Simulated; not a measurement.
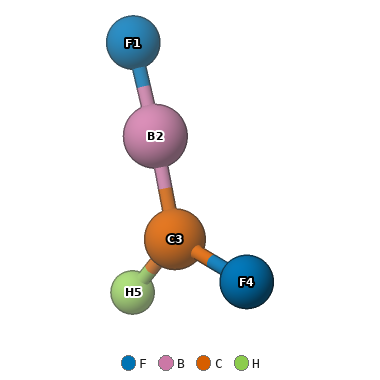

The system is CHBF₂ (SMILES FB=CF) with the probe H2O; the picture shows it without the atoms that are moved over the map. The probe is moved over a plane parallel to the molecule's main plane, 2.10 Å above it. First axis: x of the probe's H atom. Second axis: y of the probe's H atom. Nothing is relaxed (molecule and probe rigid, the probe upright with H nearest the plane). The grid has 11 × 11 points. All energies are given in kJ/mol relative to molecule and probe far apart, each relaxed in its own basis (no counterpoise correction). Level of theory: RKS PBE-D4/def2-SVPD.

Range: x of the probe's H atom from −3.05 to 3.05 Å; y of the probe's H atom from −3.05 to 3.05 Å.

> What landscape does the calculation give?

The lowest grid point is at x of the probe's H atom = 0.61 Å, y of the probe's H atom = 0.61 Å, −17.8 kJ/mol from molecule and probe far apart, each relaxed in its own basis (no counterpoise correction). There are further wells near x of the probe's H atom = 1.83 Å, y of the probe's H atom = −0.61 Å (3.7 kJ/mol above the lowest at that grid point); x of the probe's H atom = −2.44 Å, y of the probe's H atom = −0.61 Å (12.9 kJ/mol above the lowest at that grid point). The highest grid point, x of the probe's H atom = −3.05 Å, y of the probe's H atom = 3.05 Å, lies 17.6 kJ/mol above the lowest. On the interpolated surface the easiest way out of the lowest well to the well at about x of the probe's H atom = 2.10 Å, y of the probe's H atom = −0.56 Å passes a barrier of about 4.9 kJ/mol, counted from the interpolated bottom of the well. Fitted over the points near the minimum, the curvatures are about 0.19 and 0.22 eV/Å² along the soft and the stiff direction.

| y of the probe's H atom ↓, x of the probe's H atom → | −3.05 | −2.44 | −1.83 | −1.22 | −0.61 | 0.00 | 0.61 | 1.22 | 1.83 | 2.44 | 3.05 |
| --- | --- | --- | --- | --- | --- | --- | --- | --- | --- | --- | --- |
| 3.05 | −0.2 | −0.6 | −1.1 | −1.4 | −1.8 | −2.0 | −2.1 | −1.9 | −1.6 | −1.3 | −1.0 |
| 2.44 | −0.9 | −1.5 | −2.1 | −2.6 | −3.3 | −3.9 | −4.2 | −3.8 | −3.0 | −2.4 | −1.8 |
| 1.83 | −1.9 | −2.6 | −3.1 | −3.8 | −5.2 | −7.1 | −8.0 | −7.1 | −5.5 | −4.2 | −3.2 |
| 1.22 | −3.1 | −3.6 | −3.5 | −4.4 | −7.5 | −11.7 | −13.6 | −11.5 | −8.5 | −6.8 | −5.4 |
| 0.61 | −4.2 | −4.3 | −3.2 | −3.9 | −8.8 | −15.5 | −17.8 | −14.0 | −11.0 | −10.0 | −8.0 |
| 0.00 | −4.9 | −4.8 | −2.7 | −2.5 | −7.2 | −14.0 | −16.3 | −13.7 | −12.9 | −12.9 | −10.3 |
| −0.61 | −4.8 | −4.9 | −3.0 | −2.0 | −4.4 | −8.8 | −11.5 | −12.7 | −14.1 | −13.8 | −10.7 |
| −1.22 | −3.9 | −4.4 | −3.5 | −2.6 | −3.1 | −5.4 | −8.3 | −11.2 | −12.7 | −11.8 | −9.0 |
| −1.83 | −2.7 | −3.3 | −3.3 | −2.9 | −3.1 | −4.4 | −6.5 | −8.5 | −9.4 | −8.5 | −6.5 |
| −2.44 | −1.6 | −2.1 | −2.5 | −2.6 | −2.9 | −3.7 | −4.8 | −5.9 | −6.2 | −5.5 | −4.3 |
| −3.05 | −0.8 | −1.2 | −1.6 | −1.9 | −2.3 | −2.7 | −3.3 | −3.7 | −3.8 | −3.3 | −2.6 |

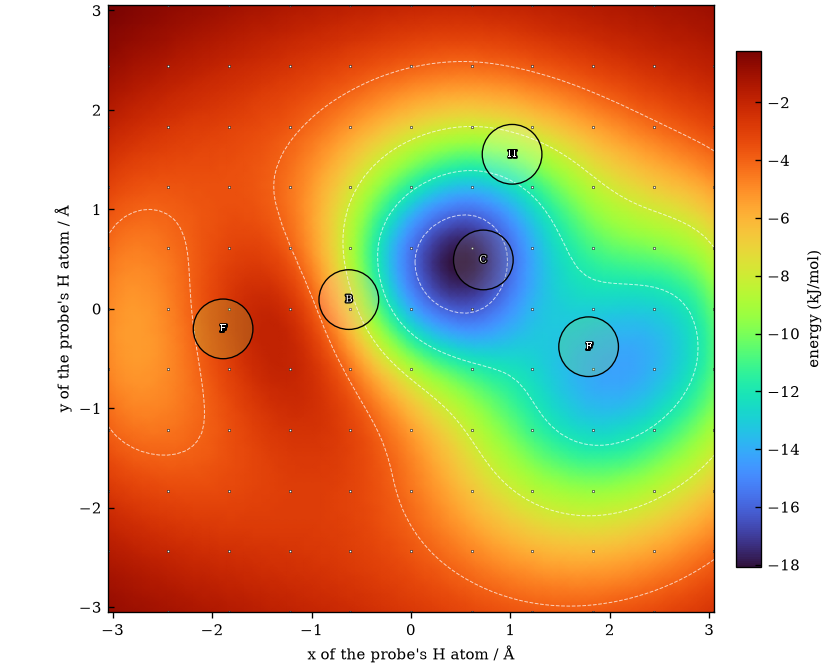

Drawn: a smooth colour map with a few white contour lines, dots at the grid points, labelled circles for the molecule's atoms, projected on the plane. Between grid points the surface is interpolated.

The whole map (121 points run) took 12 min on 1 thread of Intel(R) Xeon(R) Platinum 8259CL CPU @ 2.50GHz (Skylake/Cascade Lake) (shared host).
